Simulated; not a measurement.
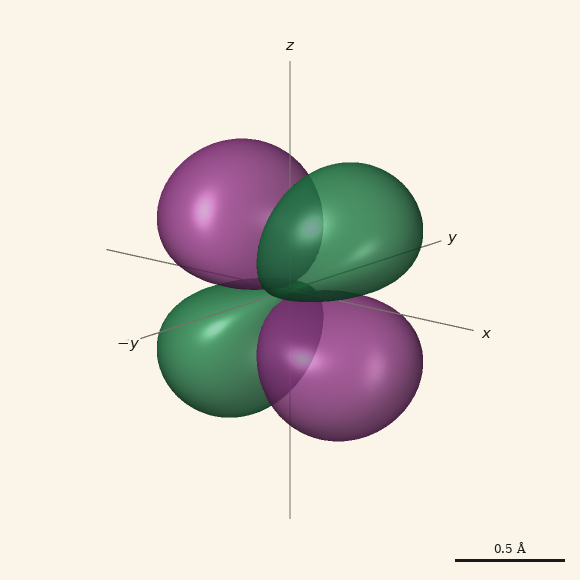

*One occupied orbital of up spin is shown. The surface of constant |ψ| that holds about 90 % of the electron is drawn, green where ψ is positive and pink where it is negative. The radial function comes from the spherical calculation and is multiplied by a real spherical harmonic; the overall sign is chosen so that the largest lobe of P(r) is positive; at the scalar-relativistic level it is the large component.*

It is 3d(xz) of up spin. It has the nodal planes xy and yz and no radial node. The maximum of P² lies at 0.564 bohr, ⟨r⟩ = 0.767 bohr, 90 % of the charge lies within 1.26 bohr, and the eigenvalue is −82.5 eV, with 5 electrons in the shell for this spin.

# Cu⁴⁺: atomic calculation

The copper ion Cu⁴⁺ in the configuration [Ar] 3d6 4p1 (high spin). Computed at this level: scalar-relativistic Kohn-Sham, exchange-only PBE, spin-polarised, spherical densities, finite nucleus (the in-house radial solver).

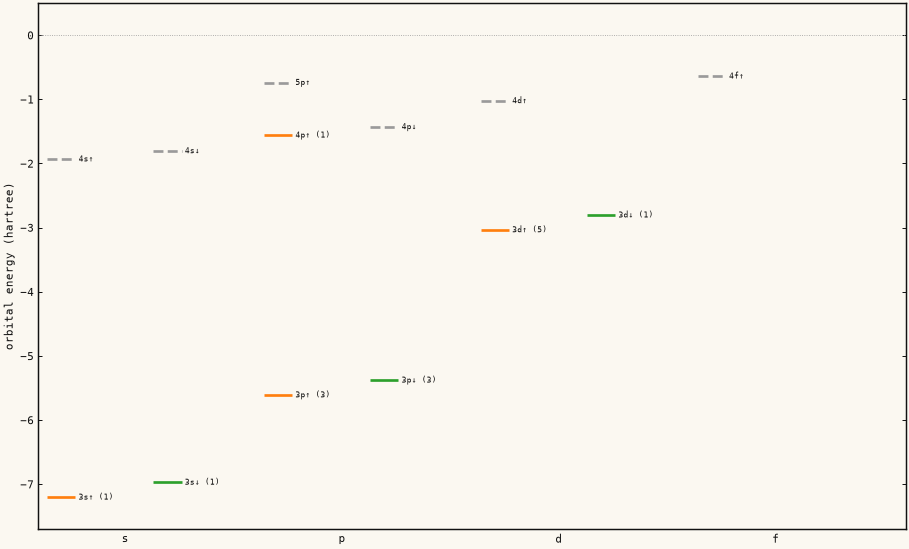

*The outer levels are drawn by angular momentum (occupations in brackets, up spins at the left of each column and down spins at the right, empty levels dashed).*

The highest occupied level is 4p up at −1.56 hartree. The highest 5 occupied levels, from the top down, are 4p up (−1.56 hartree), 3d down (−2.80 hartree), 3d up (−3.03 hartree), 3p down (−5.38 hartree), 3p up (−5.61 hartree). The lowest empty level drawn is 4s up at −1.94 hartree, below the highest occupied one, so this filling isn't the aufbau one. The largest exchange splitting (down less up) among the shells drawn in both spins is that of 3s, 0.233 hartree. The order isn't aufbau: the empty 4s up and 4s down levels lie under the highest occupied one.

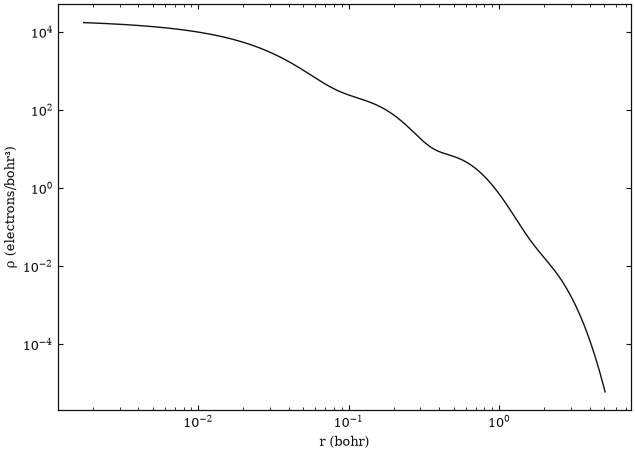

*The electron density ρ(r) on a logarithmic scale.*

The density falls from 17000 electrons/bohr³ at the inner end (r = 0.0017 bohr) to 0.001 at r = 3.23 bohr, a common measure of the size of an atom or ion. The highest occupied orbital, 4p up (⟨r⟩ = 2.06 bohr, −42.4 eV), is also the most diffuse and sets the fall-off far out: over the last part drawn ln ρ falls by 2.9 per bohr, against 2√(−2ε) = 3.5 for the pure exponential. The steps in the slope mark the shells; the radial density has its minima at 0.078 and 0.38 bohr.

These pictures come from the run below.

## The input
```
Z 29
configuration [Ar] 3d6 4p1 4s0 4d0 5p0 4f0
relativity scalar-relativistic
functional pbe,
spin polarised
nucleus finite rms 3.8823 fm
c 137.035999084
```

Energies in input and log are in hartree, lengths in bohr (the nuclear radius in fm).

## Output
```
1s      1   1.0000        -328.31203213
2s      1   1.0000         -42.19998665
2p      1   3.0000         -36.83538512
3s      1   1.0000          -7.20116504
3p      1   3.0000          -5.60726997
3d      1   5.0000          -3.03269677
4p      1   1.0000          -1.55755618
4s      1   0.0000          -1.93614132
4d      1   0.0000          -1.02035060
5p      1   0.0000          -0.74359122
4f      1   0.0000          -0.63628572
1s      2   1.0000        -328.30925722
2s      2   1.0000         -42.08162009
2p      2   3.0000         -36.74496335
3s      2   1.0000          -6.96830383
3p      2   3.0000          -5.37711420
3d      2   1.0000          -2.80224281
4p      2   0.0000          -1.43357243
4s      2   0.0000          -1.80807531
4d      2   0.0000          -0.90418837
5p      2   0.0000          -0.66927699
4f      2   0.0000          -0.54780852
Etot -1647.900693599635
Ekin 1673.7419929141583
Encl -3896.4393329419045
Eh 638.6864232923206
Exc -63.88977686420942
err 1.576856311983928e-09
it 20
```

## Orbitals

```tsv
orbital	occupation	energy (eV)	⟨r⟩ (bohr)	outer maximum (bohr)
1s up	1	−8933.8	0.05214	0.0341
1s down	1	−8933.8	0.05214	0.0341
2s up	1	−1148.3	0.2354	0.197
2s down	1	−1145.1	0.2350	0.197
2p up	3	−1002.3	0.2067	0.158
2p down	3	−999.881	0.2062	0.158
3s up	1	−195.954	0.6916	0.606
3s down	1	−189.617	0.6947	0.608
3p up	3	−152.582	0.7142	0.609
3p down	3	−146.319	0.7189	0.611
3d up	5	−82.524	0.7674	0.564
3d down	1	−76.253	0.7819	0.570
4s up	0	−52.685	1.842	1.67
4s down	0	−49.200	1.857	1.68
4p up	1	−42.383	2.056	1.85
4p down	0	−39.009	2.077	1.86
4d up	0	−27.765	2.622	2.36
5p up	0	−20.234	4.069	4.03
4f up	0	−17.314	3.495	3.12
```

## Slater integrals of the outer shells (hartree)

```csv
integral,value
"F0(4p,4p)",0.4372
"F2(4p,4p)",0.2338
"F0(4p,3d)",0.5572
"F2(4p,3d)",0.1379
"G1(4p,3d)",0.0505
"G3(4p,3d)",0.0468
"F0(4p,3p)",0.5617
"F2(4p,3p)",0.1291
"G0(4p,3p)",0.0343
"G2(4p,3p)",0.0403
"F0(4p,3s)",0.5633
"G1(4p,3s)",0.0389
"F0(4p,4s)",0.4600
"G1(4p,4s)",0.3119
```

## Results in brief

```tsv
quantity	value
outcome	converged
total energy	−1647.9007 hartree
kinetic energy	1673.7420 hartree
electron–nucleus energy	−3896.4393 hartree
Hartree energy	638.686423 hartree
exchange–correlation energy	−63.889777 hartree
radius at density 0.001 e/bohr³	3.23 bohr
SCF iterations	20
hardware	1 CPU thread, shared host
```

The run behind this took 0.24 s on one thread (processor not recorded).
